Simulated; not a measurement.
Geometry relaxation of LaI₂ (part 1 of 3)

- system: LaI₂ (I4/mmm, 3 atoms in the cell)
- method: DFT PBE, scalar-relativistic, plane waves, PAW, no spin polarisation

Figures and captions count atoms from 1; the log counts them from 0 in places.

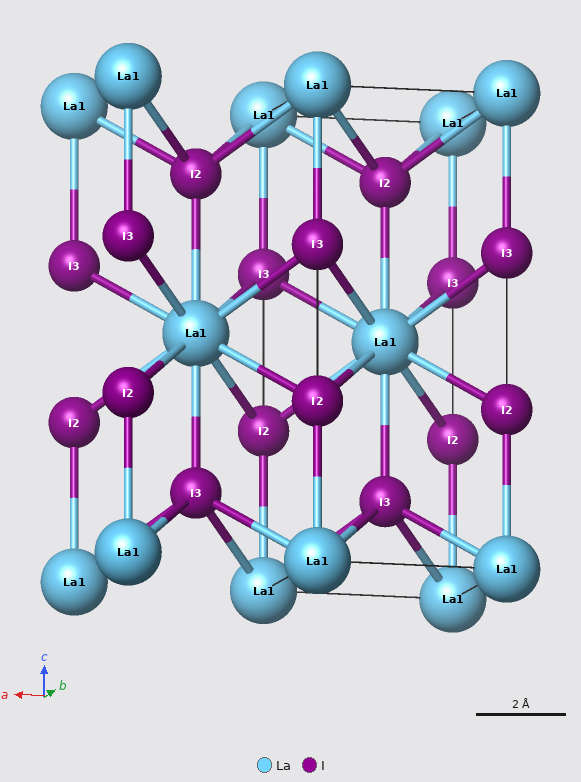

*The structure as given in the input (ball-and-stick view of the cell 2 times as large as that of the calculation, set on its symmetry axes, repeated 2 × 1 × 1, seen at an oblique angle; atoms are numbered from 1 in the order of the input).*

**Summary**

| quantity | value |
| --- | --- |
| outcome | converged |
| space group (tolerance 0.01 Å) | I4/mmm (139) |
| electrons treated | 45 |
| free energy | −21280.1583 eV |
| Fermi energy | 10.025 eV |
| gap on the k-point mesh | none (metallic) |
| pressure | 1.32 GPa |
| final volume | 107.44 Å³ |
| largest force (length of the vector) at the end | 0.002 eV/Å |
| final cell | a = 7.538 Å, b = 7.538 Å, c = 7.538 Å, α = 149.90°, β = 149.90°, γ = 43.09° |
| hardware | 4 threads of Intel Xeon @ 2.50GHz (Skylake/Cascade Lake), 16 GiB of memory available, shared host |
| wall time | 36 s (CPU time 2.2 min) |
| peak memory | 0.69 GiB |

**Notes**

The cell holds an odd number of electrons but the run has no spin polarisation, so it comes out as a metal.

**Input**
```yaml
crystal:
  lattice:
    - [-2.2222711451, 2.2222711451, 5.4391028854]
    - [2.2222711451, -2.2222711451, 5.4391028854]
    - [2.2222711451, 2.2222711451, -5.4391028854]
  atoms:
    - { symbol: La, position: [0.0, 0.0, 0.0] }
    - { symbol: I, position: [0.3353, 0.3353, 0.0] }
    - { symbol: I, position: [0.6647, 0.6647, 0.0] }
basis:
  ecutwfc: 420
  ecutrho_ratio: 4
kpoints:
  mp_grid: { grid: [8, 8, 8] }
hamiltonian:
  xc: pbe
scf:
  occupations: { method: gaussian, width: 0.05 }
output:
  forces: true
  stress: true
  eigenvalues: true
relax:
  f_tol: 0.015
  max_steps: 40
  cell: { stress_tol: 0.15, fix: [volume] }
```

Launched with:
```bash
dft run input.yaml --threads 4 --pin off --max-ram 6144MiB --backend cpu --events-out ev --progress --plain --runs-dir out
```

**The program's output**
```
Engine: dft, x86_64-unknown-linux-gnu
Pseudopotentials: kind: paw
Pseudopotential: La, paw, valence charge 11, recommended cutoff 420 eV (normal), La.paw
Pseudopotential: I, paw, valence charge 17, recommended cutoff 420 eV (normal), I.paw
Functional definition: PBE
  parameter kappa = 0.804
  parameter beta = 0.06672455060314922
  exchange = pbe_x(kappa = kappa, mu = beta*pi^2/3)
  correlation = pbe_c(beta = beta)
Crystal: 3 atoms, lattice volume = 107.444 Å³
Basis set: ecut = 420 eV, 2131 PW (Γ), exchange–correlation on 90×90×90 points (8 copies of the dense FFT grid, shifted against one another)
Bands: 27, of which v1, the nominal top of the filled ones, is band 23 counted from 1 (22 counted from 0)
Symmetry: 16 space group operations
Space group: I4/mmm (ITA 139), of the structure as read, at distance tolerance 4.8e-5 Å
k-points: 59 of 512
Non-local potential: La, projectors of the file, l = 0: 3, l = 1: 2, l = 2: 2, l = 3: 3
Non-local potential: I, projectors of the file, l = 0: 2, l = 1: 2, l = 2: 2, l = 3: 2
PAW form: soft (Blöchl's): semilocal exchange-correlation on the pseudo side does not see the compensation charge
PAW one-centre angular grid: La, 590 points (default); XC on 64 Gauss nodes
PAW one-centre angular grid: I, 590 points (default); XC on 64 Gauss nodes
Initial density: superposition of atomic densities (neutral atoms: chi_scale 0, normalization atom), corrected by the library's trained network
Initial wavefunctions: pseudopotential atomic-orbital guess
Functional: x = pbe(κ = 0.804, μ = 0.2195149727645171), c = pbe(β = 0.06672455060314922)
SCF iter   1: F=—  HF=-21279.419652 eV  |F-HF|=—  |Δ(HF+E_count)|=         —  Δρ=3.52e-3  dr2=2.70e-2  ethr=1.77e-3  ⟨swp⟩=7.1  Hψ=6734  notcnv=0
preconditioner: auto → Kerker (q_TF=auto, 2.360 Å⁻¹)  [metal: Δε(μ)=0.008 eV  Ē_g=4.564 eV  σ=0.050 eV  W_gap=0.09  n_scr=32 (ndim 8)  ℏωp=12.9 eV  f_vac=0.000  D(μ)=2.41/eV (n_scr^D=14)]
SCF iter   2: F=—  HF=-21279.415287 eV  |F-HF|=—  |Δ(HF+E_count)|=   4.37e-3  Δρ=1.91e-3  dr2=7.92e-3  ethr=6.00e-5  ⟨swp⟩=3.1  Hψ=3197  notcnv=0
SCF iter   3: F=—  HF=-21279.415028 eV  |F-HF|=—  |Δ(HF+E_count)|=   2.58e-4  Δρ=9.55e-4  dr2=2.85e-3  ethr=1.76e-5  ⟨swp⟩=2.8  Hψ=2019  notcnv=0
SCF iter   4: F=—  HF=-21279.414726 eV  |F-HF|=—  |Δ(HF+E_count)|=   3.02e-4  Δρ=2.74e-4  dr2=1.02e-4  ethr=6.34e-6  ⟨swp⟩=2.1  Hψ=2005  notcnv=0
SCF iter   5: F=—  HF=-21279.414756 eV  |F-HF|=—  |Δ(HF+E_count)|=   2.97e-5  Δρ=1.02e-4  dr2=1.62e-5  ethr=2.26e-7  ⟨swp⟩=3.0  Hψ=2920  notcnv=0
SCF iter   6: F=—  HF=-21279.414761 eV  |F-HF|=—  |Δ(HF+E_count)|=   5.21e-6  Δρ=3.64e-5  dr2=2.41e-6  ethr=3.60e-8  ⟨swp⟩=2.0  Hψ=2943  notcnv=0
SCF iter   7: F=—  HF=-21279.414761 eV  |F-HF|=—  |Δ(HF+E_count)|=   2.12e-7  Δρ=1.26e-5  dr2=2.85e-7  ethr=5.35e-9  ⟨swp⟩=3.1  Hψ=3135  notcnv=0
SCF iter   8: F=-21279.414762 eV  HF=-21279.414762 eV  |F-HF|=2.62e-8  |Δ(HF+E_count)|=   1.53e-7  Δρ=5.90e-6  dr2=5.37e-8  ethr=2.22e-10  ⟨swp⟩=7.8  Hψ=7935  notcnv=0
SCF 1 converged in 8 iterations: F = -21279.414762 eV  dr2 = 5.37e-8
  greatest PAW one-centre occupation: 0.999 electrons in one spin orbital (limit 2), on the I atom at site 2 (counted from 0), in its partial waves of l = 2
relax step   1: F+E_penalty+E_count = -21279.41476156 eV  Δ(F+E_penalty+E_count) = +0.000e0 eV  max|allowed force component| = 6.643e-1 eV/Å  Δτ_max = 0.0000 Å  P = -2.225 GPa  Ω = 107.444 Å³  fix = [volume]  reactions: volume -2.225 GPa  (8 SCF iters, dr2 threshold 1.00e-7 eV, accepted)
Basis set: ecut = 420 eV, 2107 PW (Γ), exchange–correlation on 90×90×90 points (8 copies of the dense FFT grid, shifted against one another)
Initial density: handed on by an earlier stage of this run
Initial wavefunctions: those handed on with the density
iter 1 solved again at ethr=9.33e-5 eV; its pass at ethr=3.10e-3 eV (dr2=4.20e-2 eV) is discarded
SCF iter   1: F=—  HF=-21279.538575 eV  |F-HF|=—  |Δ(HF+E_count)|=         —  Δρ=6.00e-3  dr2=4.58e-2  ethr=9.33e-5  ⟨swp⟩=1.9  Hψ=11082  notcnv=0
preconditioner: auto → Kerker (q_TF=auto, 2.360 Å⁻¹)  [metal: Δε(μ)=0.031 eV  Ē_g=6.660 eV  σ=0.050 eV  W_gap=0.33  n_scr=32 (ndim 8)  ℏωp=14.6 eV  f_vac=0.000  D(μ)=2.70/eV (n_scr^D=14)]
SCF iter   2: F=—  HF=-21279.528696 eV  |F-HF|=—  |Δ(HF+E_count)|=   9.88e-3  Δρ=3.33e-3  dr2=1.34e-2  ethr=9.33e-5  ⟨swp⟩=3.1  Hψ=2978  notcnv=0  defer=1
SCF iter   3: F=—  HF=-21279.525371 eV  |F-HF|=—  |Δ(HF+E_count)|=   3.33e-3  Δρ=6.60e-4  dr2=6.05e-4  ethr=2.97e-5  ⟨swp⟩=3.6  Hψ=3208  notcnv=0  defer=1
SCF iter   4: F=—  HF=-21279.525396 eV  |F-HF|=—  |Δ(HF+E_count)|=   2.53e-5  Δρ=3.46e-4  dr2=1.44e-4  ethr=1.35e-6  ⟨swp⟩=2.4  Hψ=2465  notcnv=0  defer=1
SCF iter   5: F=—  HF=-21279.525406 eV  |F-HF|=—  |Δ(HF+E_count)|=   9.72e-6  Δρ=1.26e-4  dr2=2.40e-5  ethr=3.19e-7  ⟨swp⟩=2.2  Hψ=2404  notcnv=0
SCF iter   6: F=—  HF=-21279.525415 eV  |F-HF|=—  |Δ(HF+E_count)|=   9.09e-6  Δρ=4.31e-5  dr2=2.51e-6  ethr=5.33e-8  ⟨swp⟩=2.1  Hψ=2101  notcnv=0
SCF iter   7: F=-21279.525416 eV  HF=-21279.525416 eV  |F-HF|=2.09e-8  |Δ(HF+E_count)|=   8.12e-7  Δρ=1.33e-5  dr2=1.70e-7  ethr=6.67e-10  ⟨swp⟩=6.4  Hψ=9015  notcnv=0
SCF 2 converged in 7 iterations: F = -21279.525416 eV  dr2 = 1.70e-7
relax step   2: F+E_penalty+E_count = -21279.52541566 eV  Δ(F+E_penalty+E_count) = -1.107e-1 eV  max|allowed force component| = 2.637e-1 eV/Å  Δτ_max = 0.1359 Å  P = -1.868 GPa  Ω = 107.444 Å³  energy of the carried Pulay correction = -4.507e-18 eV  fix = [volume]  reactions: volume -1.868 GPa  (7 SCF iters, dr2 threshold 3.00e-7 eV, accepted)
Basis set: ecut = 420 eV, 2035 PW (Γ), exchange–correlation on 90×90×90 points (8 copies of the dense FFT grid, shifted against one another)
iter 1 solved again at ethr=4.97e-5 eV; its pass at ethr=3.10e-3 eV (dr2=2.24e-2 eV) is discarded
SCF iter   1: F=—  HF=-21279.694038 eV  |F-HF|=—  |Δ(HF+E_count)|=         —  Δρ=4.37e-3  dr2=2.22e-2  ethr=4.97e-5  ⟨swp⟩=2.0  Hψ=12900  notcnv=0
preconditioner: auto → Kerker (q_TF=auto, 2.360 Å⁻¹)  [metal: Δε(μ)=0.017 eV  Ē_g=6.898 eV  σ=0.050 eV  W_gap=0.19  n_scr=32 (ndim 8)  ℏωp=14.7 eV  f_vac=0.000  D(μ)=1.61/eV (n_scr^D=10)]
SCF iter   2: F=—  HF=-21279.689926 eV  |F-HF|=—  |Δ(HF+E_count)|=   4.11e-3  Δρ=2.30e-3  dr2=8.04e-3  ethr=4.92e-5  ⟨swp⟩=4.0  Hψ=2219  notcnv=0
SCF iter   3: F=—  HF=-21279.688747 eV  |F-HF|=—  |Δ(HF+E_count)|=   1.18e-3  Δρ=7.83e-4  dr2=1.87e-3  ethr=1.79e-5  ⟨swp⟩=2.6  Hψ=2302  notcnv=0
SCF iter   4: F=—  HF=-21279.688513 eV  |F-HF|=—  |Δ(HF+E_count)|=   2.34e-4  Δρ=2.64e-4  dr2=1.46e-4  ethr=4.16e-6  ⟨swp⟩=2.2  Hψ=2093  notcnv=0
SCF iter   5: F=—  HF=-21279.688514 eV  |F-HF|=—  |Δ(HF+E_count)|=   1.30e-6  Δρ=1.03e-4  dr2=2.07e-5  ethr=3.24e-7  ⟨swp⟩=2.2  Hψ=2541  notcnv=0
SCF iter   6: F=—  HF=-21279.688515 eV  |F-HF|=—  |Δ(HF+E_count)|=   6.43e-7  Δρ=3.20e-5  dr2=1.11e-6  ethr=4.59e-8  ⟨swp⟩=2.3  Hψ=2817  notcnv=0
SCF iter   7: F=-21279.688515 eV  HF=-21279.688515 eV  |F-HF|=1.69e-8  |Δ(HF+E_count)|=   1.98e-7  Δρ=1.15e-5  dr2=1.35e-7  ethr=6.67e-10  ⟨swp⟩=9.2  Hψ=8933  notcnv=0
SCF 3 converged in 7 iterations: F = -21279.688515 eV  dr2 = 1.35e-7
relax step   3: F+E_penalty+E_count = -21279.68851499 eV  Δ(F+E_penalty+E_count) = -1.631e-1 eV  max|allowed force component| = 1.803e-1 eV/Å  Δτ_max = 0.0466 Å  P = -1.565 GPa  Ω = 107.444 Å³  energy of the carried Pulay correction = +3.005e-18 eV  fix = [volume]  reactions: volume -1.565 GPa  (7 SCF iters, dr2 threshold 3.00e-7 eV, accepted)
Basis set: ecut = 420 eV, 2081 PW (Γ), exchange–correlation on 90×90×90 points (8 copies of the dense FFT grid, shifted against one another)
iter 1 solved again at ethr=4.07e-5 eV; its pass at ethr=3.10e-3 eV (dr2=1.83e-2 eV) is discarded
SCF iter   1: F=—  HF=-21279.855531 eV  |F-HF|=—  |Δ(HF+E_count)|=         —  Δρ=4.10e-3  dr2=1.80e-2  ethr=4.07e-5  ⟨swp⟩=2.0  Hψ=13365  notcnv=0
preconditioner: auto → Kerker (q_TF=auto, 2.360 Å⁻¹)  [metal: Δε(μ)=0.046 eV  Ē_g=6.922 eV  σ=0.050 eV  W_gap=0.45  n_scr=32 (ndim 8)  ℏωp=14.8 eV  f_vac=0.001  D(μ)=1.22/eV (n_scr^D=2)]
SCF iter   2: F=—  HF=-21279.852289 eV  |F-HF|=—  |Δ(HF+E_count)|=   3.24e-3  Δρ=2.41e-3  dr2=7.90e-3  ethr=4.00e-5  ⟨swp⟩=3.2  Hψ=2184  notcnv=0
preconditioner: auto → Resta (q_TF=auto, 2.360 Å⁻¹)  ε∞=5.6  [insulator: Δε(μ)=0.051 eV  Ē_g=6.884 eV  σ=0.050 eV  W_gap=0.51  n_scr=32 (ndim 8)  ℏωp=14.8 eV  f_vac=0.000  D(μ)=1.27/eV (n_scr^D=2)  ε∞_Penn≈5.6]
SCF iter   3: F=—  HF=-21279.850752 eV  |F-HF|=—  |Δ(HF+E_count)|=   1.54e-3  Δρ=5.04e-4  dr2=4.88e-4  ethr=1.75e-5  ⟨swp⟩=2.5  Hψ=2708  notcnv=0
SCF iter   4: F=—  HF=-21279.850780 eV  |F-HF|=—  |Δ(HF+E_count)|=   2.80e-5  Δρ=2.17e-4  dr2=5.97e-5  ethr=1.08e-6  ⟨swp⟩=2.5  Hψ=2924  notcnv=0
SCF iter   5: F=—  HF=-21279.850793 eV  |F-HF|=—  |Δ(HF+E_count)|=   1.30e-5  Δρ=7.43e-5  dr2=9.03e-6  ethr=1.33e-7  ⟨swp⟩=2.1  Hψ=2748  notcnv=0
SCF iter   6: F=—  HF=-21279.850799 eV  |F-HF|=—  |Δ(HF+E_count)|=   6.05e-6  Δρ=1.98e-5  dr2=4.80e-7  ethr=2.01e-8  ⟨swp⟩=2.1  Hψ=2382  notcnv=0
SCF iter   7: F=-21279.850800 eV  HF=-21279.850800 eV  |F-HF|=5.79e-9  |Δ(HF+E_count)|=   2.99e-7  Δρ=4.89e-6  dr2=3.84e-8  ethr=6.67e-10  ⟨swp⟩=9.4  Hψ=8838  notcnv=0
SCF 4 converged in 7 iterations: F = -21279.850800 eV  dr2 = 3.84e-8
relax step   4: F+E_penalty+E_count = -21279.85079976 eV  Δ(F+E_penalty+E_count) = -1.623e-1 eV  max|allowed force component| = 2.126e-1 eV/Å  Δτ_max = 0.0555 Å  P = -0.870 GPa  Ω = 107.444 Å³  energy of the carried Pulay correction = -1.502e-18 eV  fix = [volume]  reactions: volume -0.870 GPa  (7 SCF iters, dr2 threshold 3.00e-7 eV, accepted)
Basis set: ecut = 420 eV, 2137 PW (Γ), exchange–correlation on 90×90×90 points (8 copies of the dense FFT grid, shifted against one another)
iter 1 solved again at ethr=2.54e-5 eV; its pass at ethr=3.10e-3 eV (dr2=1.14e-2 eV) is discarded
SCF iter   1: F=—  HF=-21280.002843 eV  |F-HF|=—  |Δ(HF+E_count)|=         —  Δρ=2.72e-3  dr2=1.06e-2  ethr=2.54e-5  ⟨swp⟩=2.1  Hψ=13367  notcnv=0
preconditioner: auto → Kerker (q_TF=auto, 2.360 Å⁻¹)  [metal: Δε(μ)=0.027 eV  Ē_g=6.949 eV  σ=0.050 eV  W_gap=0.30  n_scr=24 (ndim 8)  ℏωp=14.8 eV  f_vac=0.001  D(μ)=2.13/eV (n_scr^D=10)]
SCF iter   2: F=—  HF=-21280.001381 eV  |F-HF|=—  |Δ(HF+E_count)|=   1.46e-3  Δρ=1.64e-3  dr2=5.66e-3  ethr=2.36e-5  ⟨swp⟩=2.8  Hψ=1967  notcnv=0
SCF iter   3: F=—  HF=-21280.000304 eV  |F-HF|=—  |Δ(HF+E_count)|=   1.08e-3  Δρ=3.94e-4  dr2=5.40e-4  ethr=1.26e-5  ⟨swp⟩=2.4  Hψ=2527  notcnv=0
SCF iter   4: F=—  HF=-21280.000248 eV  |F-HF|=—  |Δ(HF+E_count)|=   5.61e-5  Δρ=2.22e-4  dr2=9.13e-5  ethr=1.20e-6  ⟨swp⟩=2.2  Hψ=2521  notcnv=0
SCF iter   5: F=—  HF=-21280.000243 eV  |F-HF|=—  |Δ(HF+E_count)|=   5.77e-6  Δρ=8.84e-5  dr2=1.44e-5  ethr=2.03e-7  ⟨swp⟩=2.2  Hψ=2986  notcnv=0
SCF iter   6: F=—  HF=-21280.000245 eV  |F-HF|=—  |Δ(HF+E_count)|=   2.35e-6  Δρ=2.29e-5  dr2=8.25e-7  ethr=3.20e-8  ⟨swp⟩=2.1  Hψ=2743  notcnv=0
SCF iter   7: F=-21280.000246 eV  HF=-21280.000245 eV  |F-HF|=7.55e-9  |Δ(HF+E_count)|=   5.09e-7  Δρ=8.71e-6  dr2=9.38e-8  ethr=6.67e-10  ⟨swp⟩=8.2  Hψ=8615  notcnv=0
SCF 5 converged in 7 iterations: F = -21280.000246 eV  dr2 = 9.38e-8
relax step   5: F+E_penalty+E_count = -21280.00024550 eV  Δ(F+E_penalty+E_count) = -1.494e-1 eV  max|allowed force component| = 2.703e-2 eV/Å  Δτ_max = 0.0214 Å  P = -0.581 GPa  Ω = 107.444 Å³  energy of the carried Pulay correction = -1.502e-18 eV  fix = [volume]  reactions: volume -0.581 GPa  (7 SCF iters, dr2 threshold 3.00e-7 eV, accepted)
Basis set: ecut = 420 eV, 2083 PW (Γ), exchange–correlation on 90×90×90 points (8 copies of the dense FFT grid, shifted against one another)
iter 1 solved again at ethr=1.76e-5 eV; its pass at ethr=3.10e-3 eV (dr2=7.91e-3 eV) is discarded
```
